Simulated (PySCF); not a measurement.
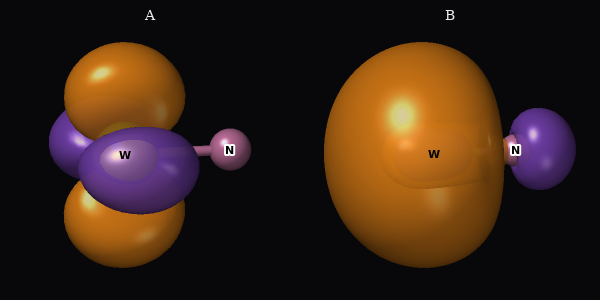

WN (quartet). Two frontier α-spin orbitals, each drawn at the value that holds 80 % of its norm (orange and purple are the two phases), in no order; of a degenerate pair one member is drawn.

⟨S²⟩ = 3.83, above the pure value of 3.75; core potentials replace the inner electrons of W.

Method: PBE0/def2-TZVPPD, non-relativistic Hamiltonian with scalar-relativistic core potentials where named, at a bond length of 1.657 Å (PySCF 2.14.0).

Name the orbitals and rank them from lowest to highest energy.

Answer. Orbital B: σ, occupied in this spin, −6.60 eV; mainly on W (100 %).
Orbital A: δ, occupied in this spin, −6.27 eV; almost wholly on W.
